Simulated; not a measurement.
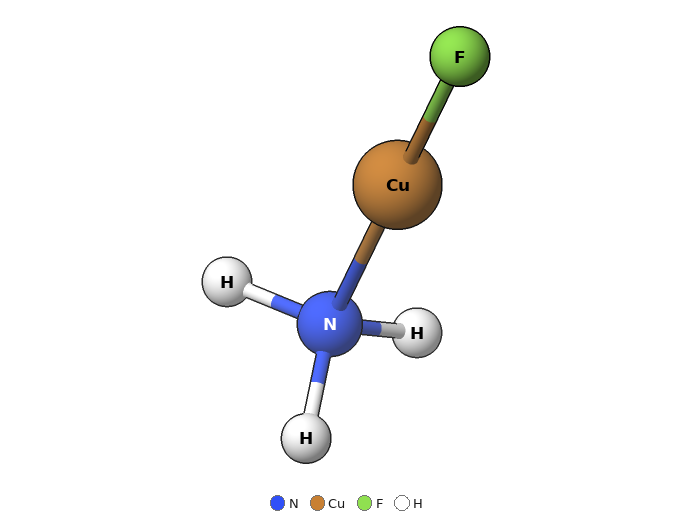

Starting geometry of the run.

Input:

```yaml
crystal:
  periodic: [false, false, false]
  atoms:
    - {symbol: N, position_ang: [-0.496249, 0.465069, -0.281683]}
    - {symbol: Cu, position_ang: [0.794396, -0.755037, 0.420985]}
    - {symbol: F, position_ang: [1.984087, -1.879730, 1.068684]}
    - {symbol: H, position_ang: [-0.930844, 0.100588, -1.123922]}
    - {symbol: H, position_ang: [-0.072644, 1.356920, -0.518844]}
    - {symbol: H, position_ang: [-1.236747, 0.648090, 0.388580]}
basis:
  gaussian: {orbitals: "6-31G*"}
hamiltonian: {xc: {name: BLYP}, dispersion: d3bjatm}
md: {timestep: 0.5 fs, n_steps: 50, ensemble: nvt_langevin, temperature: 700, initial_velocities: maxwell_boltzmann, friction: 0.01, seed: 473}
```

Command:

```sh
dft run in.yaml --threads 2 --pin off --events-out ev --progress --plain --max-ram 32768MiB --backend cpu
```

What the program printed (its end):

```
mean field -48891.07369249 eV, -1796.7138186390 hartree, gradient 1.8e-5 eV, S^2 0.000000; 1 other end points of the search recorded, 0 dependent functions left out
the calculation of the forces begins
reference -48891.07401468 eV, -1796.7138304793 hartree; 24, 24 occupied and 48, 48 virtual orbitals, 810 factors
md step    50: t =    25.00 fs  T =   473.9 K  F+E_penalty+E_count = -48891.23981357 eV  E_kin = 0.367523 eV  (28 SCF iters)
Total energy: -48891.24013575 eV, -1796.7199353161 hartree
Atom 0 at    -0.484487     0.348122    -0.222722 Å, force    -0.609874     1.588618    -0.269405 eV/Å
Atom 1 at     0.810794    -0.777217     0.407675 Å, force    -1.293812     1.001476    -0.679402 eV/Å
Atom 2 at     2.050391    -1.734218     0.918058 Å, force     1.443038    -1.166197     0.659049 eV/Å
Atom 3 at    -0.874456     0.130735    -1.202565 Å, force     0.148906     0.225567     1.462314 eV/Å
Atom 4 at    -0.133243     1.347232    -0.299208 Å, force     0.171998    -0.818587    -0.329830 eV/Å
Atom 5 at    -1.270837     0.550940     0.461730 Å, force     0.139743    -0.830877    -0.842726 eV/Å
Dipole moment:    -0.985990     0.876913    -0.454292 e Å
```

Self-consistency was reached.

Cost: the run behind this (6 atoms in its input) took 83 s of wall time on 2 threads (processor not recorded). The program was a development build.
